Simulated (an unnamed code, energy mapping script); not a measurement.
**TiI2 in the CdI2 structure: energy mapping under PBE+U (3 eV)**

How strongly do the moments of TiI2 in the CdI2 structure couple under PBE+U (3 eV)? The plan is to run several orders and fit a Heisenberg model.

Main program and level: unnamed code; PBE with U = 3 eV on Ti d, ortho-atomic projectors; plane waves, U on orthogonalised atomic orbitals unless named otherwise, collinear spin, no spin–orbit coupling.

## (1) The structure

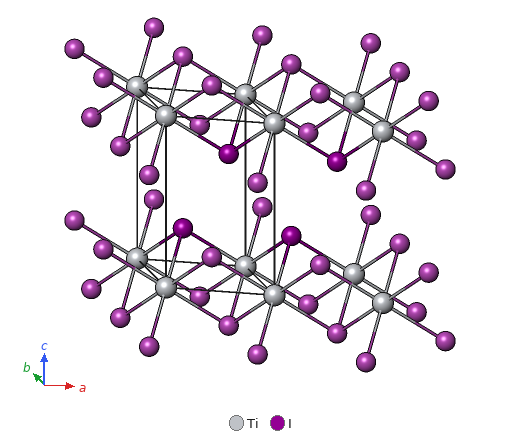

The cell as given, slightly off an axis (titanium light grey, iodine purple). 2×1×1 cells are drawn. Some periodic images of atoms are drawn too.

This cell was built for the study (CdI2 prototype, lattice guessed from radii), not taken from an experiment; the compound need not form in this structure.

The cell was relaxed beforehand in the unnamed code under PBE with U = 3 eV on Ti d, ortho-atomic projectors, D3(BJ) dispersion, from parallel moments.

A Hubbard U penalises fractional filling of the shell. It raises the cost of virtual hops to the neighbours, so couplings that rest on such hops usually weaken.

## (2) A first run with parallel moments

One run in the crystal's own cell, under PBE with U = 2.7 eV on Ti d, ortho-atomic projectors, shows which elements keep a moment. Transition or f elements with 0.3 μB or more enter the spin model; moments induced on other atoms do not.

Contents of input.yaml:

```yaml
crystal:
  lattice:
    - [4.214663936, 0.0, 0.0]
    - [-2.107331968, 3.650006037, 0.0]
    - [0.0, 0.0, 6.684390875]
  atoms:
    - { symbol: Ti, position: [0.0, 0.0, 0.0], spin: 1.0 }
    - { symbol: I, position: [0.333333333, 0.666666667, 0.247926619] }
    - { symbol: I, position: [0.666666667, 0.333333333, 0.752073381] }
magnetization:
  spin_polarized: true
kpoints:
  mp_grid: { grid: [7, 7, 4] }
hamiltonian:
  xc: pbe
  hubbard:
    sites: [{ species: Ti, l: d, u_eff: 2.7 }]
    projectors: ortho-atomic
scf:
  occupations: { method: fermi_dirac, width: 0.05 }
output:
  eigenvalues: true
```

On the command line:

```bash
$ dft run input.yaml --threads 4 --pin off --max-ram 8192MiB --backend cpu --events-out ev --progress --plain --runs-dir out
```

Numbers of over 12 decimals in the logs are rounded to 6 here.

Output:

```text
Engine: dft, aarch64-unknown-linux-gnu
Pseudopotentials: kind: paw
Pseudopotential: Ti, paw, valence charge 12, recommended cutoff 420 eV (normal), Ti.paw
Pseudopotential: I, paw, valence charge 17, recommended cutoff 420 eV (normal), I.paw
Functional definition: PBE
  parameter kappa = 0.804
  parameter beta = 0.066725
  exchange = pbe_x(kappa = kappa, mu = beta*pi^2/3)
  correlation = pbe_c(beta = beta)
Crystal: 3 atoms, lattice volume = 102.830 Å³
Basis set: ecut = 420 eV, 2009 PW (Γ)
Bands: 29, of which v1, the nominal top of the filled ones, is band 23 counted from 1 (22 counted from 0)
Symmetry: 12 space group operations
Space group: P-3m1 (ITA 164), of the structure as read, at distance tolerance 4.7e-5 Å
Magnetic group: BNS 164.85 (UNI 1315), of the structure as read, at distance tolerance 4.7e-5 Å
k-points: 28 of 196
Non-local potential: Ti, projectors of the file, l = 0: 3, l = 1: 2, l = 2: 3, l = 3: 1
Non-local potential: I, projectors of the file, l = 0: 2, l = 1: 2, l = 2: 2, l = 3: 2
PAW form: soft (Blöchl's): semilocal exchange-correlation on the pseudo side does not see the compensation charge
PAW one-centre angular grid: Ti, 590 points (default); XC on 64 Gauss nodes
PAW one-centre angular grid: I, 590 points (default); XC on 64 Gauss nodes
Initial density: superposition of atomic densities (chi_scale 0.1, normalization cell, long waves kept (reshape's long-wave potential 0.06 eV rms))
Starting moments: Σ|m| = 1 μB on 1 of 3 sites
Initial wavefunctions: pseudopotential atomic-orbital guess
Functional: x = pbe(κ = 0.804, μ = 0.219515), c = pbe(β = 0.066725)
SCF iter   1: F=—  HF=-17527.009272 eV  |F-HF|=—  |Δ(HF+E_count)|=         —  Δρ=6.94e-2 (↑6.94e-2 ↓2.04e-2)  dr2=1.89e1  dr2_m=8.44e-1  M=2.007 μB ∫|m|=2.545 μB  β_m=1.00  ethr=3.10e-3  ⟨swp⟩=6.6  Hψ=7886  notcnv=0
preconditioner: auto → Kerker (q_TF=auto, 2.386 Å⁻¹)  [metal: Δε(μ)=0.007 eV  Ē_g=6.765 eV  σ=0.050 eV  W_gap=0.03  n_scr=22 (ndim 8)  ℏωp=15.5 eV  f_vac=0.060  D(μ)=5.74/eV (n_scr^D=54)]
spin=Collinear: Kerker preconditioning applied to the charge; magnetization (m = ρ↑ − ρ↓) channel mixes plain (no charge-response kernel on spin).
SCF iter   2: F=—  HF=-17525.666094 eV  |F-HF|=—  |Δ(HF+E_count)|=    1.34e0  Δρ=1.69e-2 (↑1.69e-2 ↓1.48e-2)  dr2=3.16e0  dr2_m=3.64e-2  M=2.000 μB ∫|m|=2.415 μB  β_m=1.00  ethr=3.10e-3  ⟨swp⟩=3.8  Hψ=3885  notcnv=0  defer=2
SCF iter   3: F=—  HF=-17525.622080 eV  |F-HF|=—  |Δ(HF+E_count)|=   4.40e-2  Δρ=1.50e-2 (↑1.50e-2 ↓7.55e-3)  dr2=1.10e0  dr2_m=3.08e-2  M=2.000 μB ∫|m|=2.313 μB  β_m=1.00  ethr=3.10e-3  ⟨swp⟩=2.9  Hψ=2255  notcnv=0  defer=2
[...]
SCF iter  17: F=—  HF=-17526.305457 eV  |F-HF|=—  |Δ(HF+E_count)|=   1.43e-7  Δρ=8.20e-6 (↑8.20e-6 ↓6.68e-6)  dr2=4.01e-7  dr2_m=5.84e-9  M=2.000 μB ∫|m|=2.122 μB  β_m=0.93  ethr=4.18e-9  ⟨swp⟩=3.0  Hψ=2842  notcnv=0  defer=44
SCF iter  18: F=-17526.305457 eV  HF=-17526.305457 eV  |F-HF|=2.11e-8  |Δ(HF+E_count)|=  1.16e-10  Δρ=3.64e-6 (↑3.64e-6 ↓2.47e-6)  dr2=8.39e-8  dr2_m=1.89e-9  M=2.000 μB ∫|m|=2.122 μB  ethr=2.17e-10  ⟨swp⟩=5.5  Hψ=6790  notcnv=0
SCF 1 converged in 18 iterations: F = -17526.305457 eV  dr2 = 8.39e-8
[...]
Symmetry: 4 space group operations
k-points: 60 of 196
[...]
Starting moments: Σ|m| = 1 μB on 1 of 3 sites; this step starts from the density that it was given
[...]
spin=Collinear: Resta preconditioning applied to the charge; magnetization (m = ρ↑ − ρ↓) channel mixes plain (no charge-response kernel on spin).
[...]
SCF 2 converged in 4 iterations: F = -17526.305457 eV  dr2 = 3.64e-8
an SCF along what the orbitals of the run's state read of its open shells (or to have them read: on a GPU, or by another smearing), with 8 of the crystal's symmetry operations given up (60 k-points in place of 28), reached no lower state that the run goes on to. This is no proof of a minimum
SCF converged after 18 iterations
Magnetization: 2.0000 μB (24.0000 up, 22.0000 down)
Absolute magnetization: 2.1228 μB (∫|ρ↑−ρ↓|, with the PAW one-centre terms)
Spin contamination: 0.0096 ħ² per cell (⟨S²⟩ above its minimum at these occupations)
Per-site moments (μB) at R_I (Å): [(1.711670, 1.214430), (-0.019176, 1.214430), (-0.019176, 1.214430)]
Free energy (F): -17526.305457 eV
Harris-Foulkes:  -17526.305457 eV  (|F-HF|=2.11e-8)
Internal energy: -17526.305457 eV  (E = F + TS)
E sigma→0 (E₀):  -17526.305457 eV
Fermi energy:    7.971627 eV
--- Per-component energies (eV) ---
  E_band       = -967.076611
  E_kinetic    = 648.729988
  E_local      = -5226.292540  (includes V_loc(G=0)·N_el)
  E_nonlocal   = -167.451050
  E_hartree    = 2582.908704
  E_xc         = -352.331029
  E_vxc        = -377.385892  (∫ρ·V_xc dr)
  E_hubbard    = 0.895966  (on-site DFT+U / exact-exchange correction)
  E_vhub       = -1.842357  (the Hubbard potential's part of the band-sum identity)
  E_paw        = -10683.427092  (= ΣΔE_a)
  E_vpaw       = -1008.655576  (= ΣTr[D̂ρ^β])
  E_aug_tail   = 0.000099  (compensation charges beyond the density's cutoff)
  E_ewald      = -4329.338504
  E_smearing   = -0.000000  (= −TS)
  E_closure    = -0.000000  (closes the sum)
  Σ components = -17526.305457   (vs F -17526.305457, Δ=0.00e0)
--- Band table (eV; the first three rows and the last of 56) ---
  k-point 0 ↑: bands = [... 19 lower, 5.7573, 5.7573, 6.0021, 6.0021, 6.0210, 9.0446, 9.9804, 9.9804, ... 2 higher]
  k-point 1 ↑: bands = [... 19 lower, 5.3101, 5.6861, 5.6861, 5.9973, 5.9973, 9.0453, 10.0651, 10.0651, ... 2 higher]
  k-point 2 ↑: bands = [... 19 lower, 4.7857, 5.6088, 5.6088, 5.9925, 5.9925, 9.0407, 10.1541, 10.1541, ... 2 higher]
  k-point 27 ↓: bands = [... 19 lower, 4.0176, 5.0543, 5.0881, 10.0628, 10.7078, 10.7901, 11.0507, 11.1989, ... 2 higher]
Occupation matrices written to <dir>
```

Elapsed: 23 s, on 4 threads of Arm Neoverse V1, shared host; peak memory 1.1 GiB.

Spin moment in the sphere by atom:

```csv
atom,spin moment in the sphere (μB)
Ti1,1.71
I2,-0.02
I3,-0.02
```

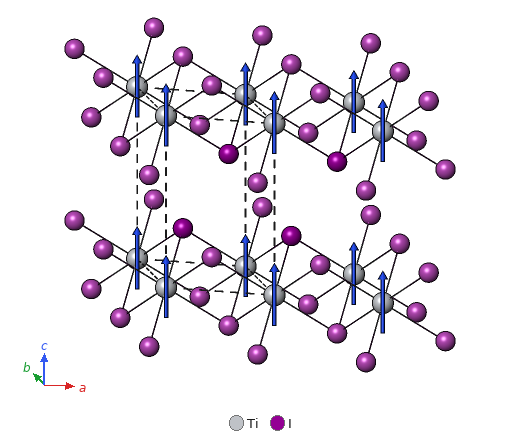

Spin moment in the sphere as arrows, the longest 1.71 μB. Up and down stand for the sign. Arrows give size and sign along the axis of quantisation, drawn up and down the page. 2×1×1 cells are drawn. Some periodic images of atoms are drawn too.

The run ends ferromagnetic; Ti carries the moments.

## (3) A run to fix the orbital filling

A corrected shell can settle in several orbital fillings. One parallel run, with an occupation width a fifth wider than the orders use, therefore is to supply the occupation matrices. All orders start from them.

input.yaml: that of step 2 with these lines changed.

```diff
@@ -16,6 +16,6 @@
   hubbard:
-    sites: [{ species: Ti, l: d, u_eff: 2.7 }]
+    sites: [{ species: Ti, l: d, u_eff: 3.0 }]
     projectors: ortho-atomic
 scf:
-  occupations: { method: fermi_dirac, width: 0.05 }
+  occupations: { method: fermi_dirac, width: 0.06 }
 output:
```

Output:

```text
[...]
Crystal: 3 atoms, lattice volume = 102.830 Å³
Basis set: ecut = 420 eV, 2009 PW (Γ)
Bands: 29, of which v1, the nominal top of the filled ones, is band 23 counted from 1 (22 counted from 0)
Symmetry: 12 space group operations
[...]
k-points: 28 of 196
[...]
Starting moments: Σ|m| = 1 μB on 1 of 3 sites
[...]
SCF iter   1: F=—  HF=-17526.657849 eV  |F-HF|=—  |Δ(HF+E_count)|=         —  Δρ=6.79e-2 (↑6.79e-2 ↓1.95e-2)  dr2=1.77e1  dr2_m=8.41e-1  M=2.005 μB ∫|m|=2.549 μB  β_m=1.00  ethr=3.10e-3  ⟨swp⟩=6.6  Hψ=7893  notcnv=0
[...]
SCF iter  10: F=—  HF=-17526.187451 eV  |F-HF|=—  |Δ(HF+E_count)|=   1.61e-2  Δρ=6.73e-4 (↑6.73e-4 ↓4.15e-4)  dr2=1.89e-4  dr2_m=1.82e-4  M=2.000 μB ∫|m|=2.152 μB  β_m=0.30  ethr=1.30e-6  ⟨swp⟩=2.0  Hψ=2615  notcnv=0  defer=44
[...]
spin-set hold released at iteration 10 (site moments contracting): the magnetisation degrees of freedom join the quasi-Newton model from the next iteration; the mixer history was flushed
SCF iter  11: F=—  HF=-17526.195833 eV  |F-HF|=—  |Δ(HF+E_count)|=   8.38e-3  Δρ=6.77e-4 (↑6.77e-4 ↓2.98e-4)  dr2=2.07e-4  dr2_m=1.71e-4  M=2.000 μB ∫|m|=2.146 μB  β_m=0.65  ethr=4.11e-7  ⟨swp⟩=2.6  Hψ=2786  notcnv=0  defer=44
[...]
SCF iter  17: F=-17526.207213 eV  HF=-17526.207213 eV  |F-HF|=1.02e-8  |Δ(HF+E_count)|=   5.08e-8  Δρ=2.23e-6 (↑2.23e-6 ↓1.97e-6)  dr2=3.90e-8  dr2_m=4.95e-10  M=2.000 μB ∫|m|=2.122 μB  ethr=2.17e-10  ⟨swp⟩=7.1  Hψ=5859  notcnv=0
SCF 1 converged in 17 iterations: F = -17526.207213 eV  dr2 = 3.90e-8
[...]
Symmetry: 4 space group operations
k-points: 60 of 196
[...]
SCF 2 converged in 4 iterations: F = -17526.207213 eV  dr2 = 4.30e-8
[...]
SCF converged after 17 iterations
Magnetization: 2.0000 μB (24.0000 up, 22.0000 down)
Absolute magnetization: 2.1232 μB (∫|ρ↑−ρ↓|, with the PAW one-centre terms)
[...]
Per-site moments (μB) at R_I (Å): [(1.715610, 1.214430), (-0.019322, 1.214430), (-0.019322, 1.214430)]
Free energy (F): -17526.207213 eV
[...]
Internal energy: -17526.207213 eV  (E = F + TS)
E sigma→0 (E₀):  -17526.207213 eV
Fermi energy:    7.953329 eV
[...]
--- Band table (eV; the first three rows and the last of 56) ---
  k-point 0 ↑: bands = [... 19 lower, 5.7637, 5.7637, 5.8336, 5.8336, 6.0291, 9.1448, 10.0403, 10.0403, ... 2 higher]
  k-point 1 ↑: bands = [... 19 lower, 5.3188, 5.6925, 5.6925, 5.8297, 5.8297, 9.1423, 10.1244, 10.1244, ... 2 higher]
  k-point 2 ↑: bands = [... 19 lower, 4.7938, 5.6155, 5.6155, 5.8254, 5.8254, 9.1361, 10.2129, 10.2129, ... 2 higher]
  k-point 27 ↓: bands = [... 19 lower, 4.0237, 5.0714, 5.1053, 10.1659, 10.7736, 10.8827, 11.1177, 11.2981, ... 2 higher]
Occupation matrices written to <dir>
```

Run time: 21 s. Hardware: 4 threads; peak memory 1.1 GiB.

This step gave:

```
final state                       : ferromagnetic
electrons in the corrected shells : 2.676 e
largest moment                    : 1.716 μB
```

## (4) Order 1: parallel, cell A of 6 atoms

The parallel order is the zero of energy for this cell and mesh.

Contents of input.yaml:

```yaml
crystal:
  lattice:
    - [-4.214663936, 0.0, 0.0]
    - [0.0, 0.0, -6.684390875]
    - [0.0, -7.300012074, 0.0]
  atoms:
    - { symbol: Ti, position: [0.5, 0.0, 0.5], spin: 1.0 }
    - { symbol: Ti, position: [0.0, 0.0, 0.0], spin: 1.0 }
    - { symbol: I, position: [0.500000001, 0.752073381, 0.166666666] }
    - { symbol: I, position: [0.0, 0.752073381, 0.666666666] }
    - { symbol: I, position: [0.0, 0.247926619, 0.333333334] }
    - { symbol: I, position: [0.499999999, 0.247926619, 0.833333334] }
magnetization:
  spin_polarized: true
kpoints:
  mp_grid: { grid: [6, 4, 4] }
hamiltonian:
  xc: pbe
  hubbard:
    sites:
      - { species: Ti, l: d, u_eff: 3.0 }
      - { site: 0, l: d, u_eff: 3.0, starting_ns: [{ spin: up, occupation_matrix: ti1_major }, { spin: down, occupation_matrix: ti1_minor }] }
      - { site: 1, l: d, u_eff: 3.0, starting_ns: [{ spin: up, occupation_matrix: ti1_major }, { spin: down, occupation_matrix: ti1_minor }] }
    projectors: ortho-atomic
    occupation_matrices:
      ti1_major:
        matrix:
          - [0.045, 0.0, 0.0, 0.0, 0.0]
          - [0.0, 0.568, 0.0, 0.0, -0.412]
          - [0.0, 0.0, 0.568, -0.412, 0.0]
          - [0.0, 0.0, -0.412, 0.577, 0.0]
          - [0.0, -0.412, 0.0, 0.0, 0.577]
      ti1_minor:
        matrix:
          - [0.031, 0.0, 0.0, 0.0, 0.0]
          - [0.0, 0.092, 0.0, 0.0, 0.048]
          - [0.0, 0.0, 0.092, 0.048, 0.0]
          - [0.0, 0.0, 0.048, 0.063, 0.0]
          - [0.0, 0.048, 0.0, 0.0, 0.063]
scf:
  occupations: { method: fermi_dirac, width: 0.05 }
output:
  eigenvalues: true
  write_density: true
  write_potential: true
  elf: true
  volumetric_format: npy
```

Output:

```text
[...]
Crystal: 6 atoms, lattice volume = 205.659 Å³
Basis set: ecut = 420 eV, 4009 PW (Γ)
Bands: 57, of which v1, the nominal top of the filled ones, is band 46 counted from 1 (45 counted from 0)
Symmetry: 8 space group operations
[...]
k-points: 40 of 96
[...]
Starting moments: Σ|m| = 2 μB on 2 of 6 sites
[...]
SCF iter   1: F=—  HF=-35055.508992 eV  |F-HF|=—  |Δ(HF+E_count)|=         —  Δρ=6.45e-2 (↑6.45e-2 ↓1.96e-2)  dr2=2.87e1  dr2_m=1.58e0  M=4.001 μB ∫|m|=4.400 μB  β_m=1.00  ethr=3.10e-3  ⟨swp⟩=7.9  Hψ=20040  notcnv=0  defer=16
[...]
SCF iter  13: F=-35052.414351 eV  HF=-35052.414351 eV  |F-HF|=9.44e-8  |Δ(HF+E_count)|=   2.54e-7  Δρ=2.40e-6 (↑2.40e-6 ↓1.69e-6)  dr2=4.13e-8  dr2_m=1.65e-9  M=4.000 μB ∫|m|=4.243 μB  ethr=1.09e-10  ⟨swp⟩=13.9  Hψ=18650  notcnv=0
SCF 1 converged in 13 iterations: F = -35052.414351 eV  dr2 = 4.13e-8
[...]
SCF converged after 13 iterations
Magnetization: 4.0000 μB (48.0000 up, 44.0000 down)
Absolute magnetization: 4.2454 μB (∫|ρ↑−ρ↓|, with the PAW one-centre terms)
[...]
Per-site moments (μB) at R_I (Å): [(1.715607, 1.214430), (1.715607, 1.214430), (-0.019323, 1.214430), (-0.019323, 1.214430), (-0.019323, 1.214430), (-0.019323, 1.214430)]
Free energy (F): -35052.414351 eV
[...]
Internal energy: -35052.414351 eV  (E = F + TS)
E sigma→0 (E₀):  -35052.414351 eV
Fermi energy:    7.949904 eV
[...]
--- Specified on-site occupations, and those of the state reported ---
  electrons in the specified blocks: 5.3520 specified, 5.3526 found
  site 0 (l=d) ↓: largest change of an orbital's occupation 0.0008; electrons 0.3410 specified, 0.3403 found; spectral distance 0.0009
[...]
site 0 (l=d) ↑: largest change of an orbital's occupation 0.0007; electrons 2.3350 specified, 2.3360 found; spectral distance 0.0011
[...]
--- Band table (eV; the first three rows and the last of 80) ---
  k-point 0 ↑: bands = [... 42 lower, 5.7638, 5.8336, 5.8337, 5.9956, 6.0292, 6.7072, 9.1447, 9.3626, ... 7 higher]
  k-point 1 ↑: bands = [... 42 lower, 5.3430, 5.8652, 6.0318, 6.0670, 6.1942, 6.6457, 9.2402, 9.3808, ... 7 higher]
  k-point 2 ↑: bands = [... 42 lower, 5.4794, 5.4794, 6.0796, 6.0796, 6.4735, 6.4735, 9.3335, 9.3335, ... 7 higher]
  k-point 39 ↓: bands = [... 42 lower, 5.0146, 5.0146, 9.7041, 9.7041, 10.6885, 10.6885, 10.7365, 10.7365, ... 7 higher]
Occupation matrices written to <dir>
```

Wall time 27 s (4 threads); peak memory 1.1 GiB.

Spin moment in the sphere by atom:

```csv
atom,spin moment in the sphere (μB)
Ti1,1.72
Ti2,1.72
I3,-0.02
I4,-0.02
I5,-0.02
I6,-0.02
```

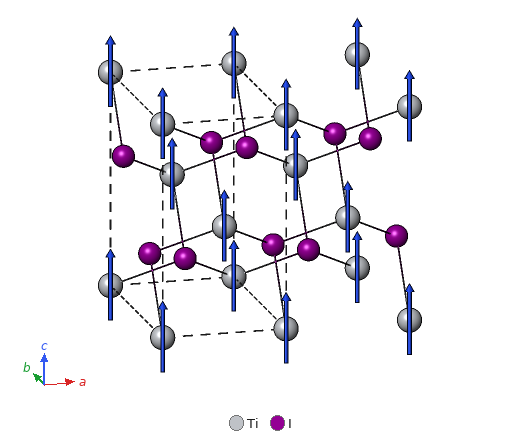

Spin moment in the sphere as arrows, the longest 1.72 μB. Up and down stand for the sign. Arrows give size and sign along the axis of quantisation, drawn up and down the page. 2×1×1 cells are drawn. Some periodic images of atoms are drawn too.

The run ends ferromagnetic.

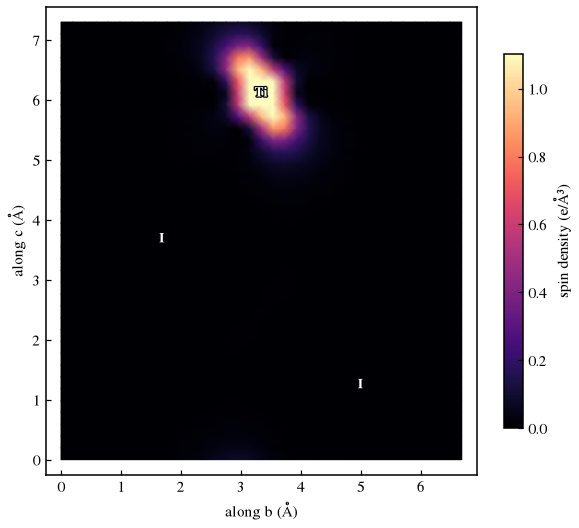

Spin density in the bc plane at fractional x = 0.000, with atoms of Ti and I within 0.2 Å of it. The map starts off the cell's origin, so that atoms lie inside it.

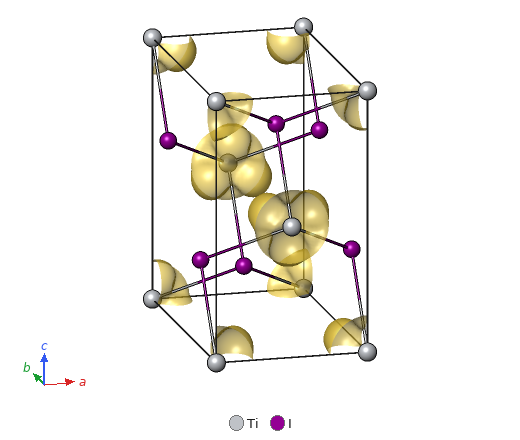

Surface of spin density = 0.085 e/Å³, which holds about 70 % of the integral of its size.

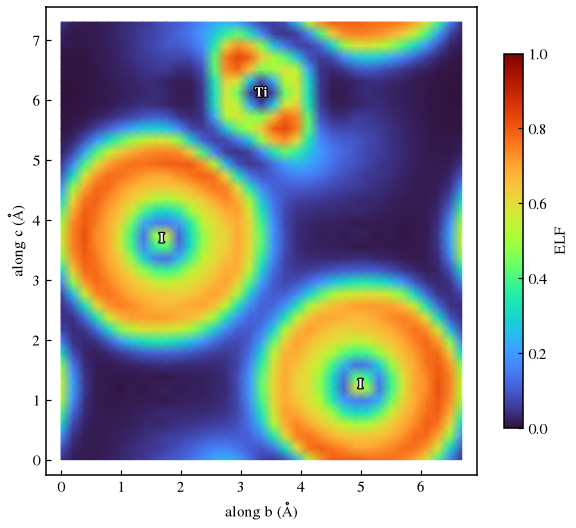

ELF in the bc plane at fractional x = 0.000, with atoms of Ti and I within 0.2 Å of it. It is the smooth field of the valence electrons, not physical close to the nuclei. The map starts off the cell's origin, so that atoms lie inside it.

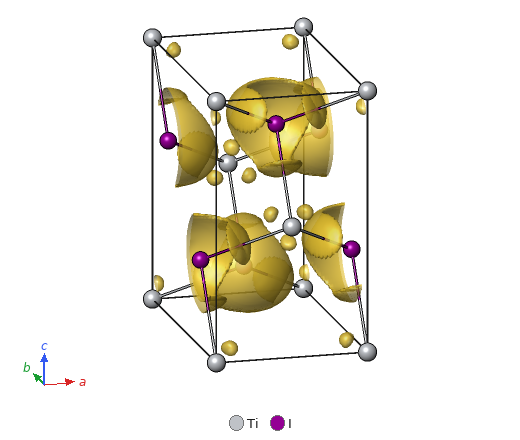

Surface of ELF = 0.75.

[end of part 1 of 3]

[Logs and program files are shortened in this print: banners, set-up blocks, solver, clock and traceback lines can be left out without a mark of their own.]

[Logs are printed without paths, hosts, clocks, repeated set-up lines and the standing remarks that a program may print on its own settings, such as how far it seeks lower states.]

[Hosts, paths, dates, database ids (printed as entryN), source tags and the programs' standing remarks are cut or masked in the printed files.]

[Where a cell is said to come from a database of computed structures, the database is the Materials Project.]
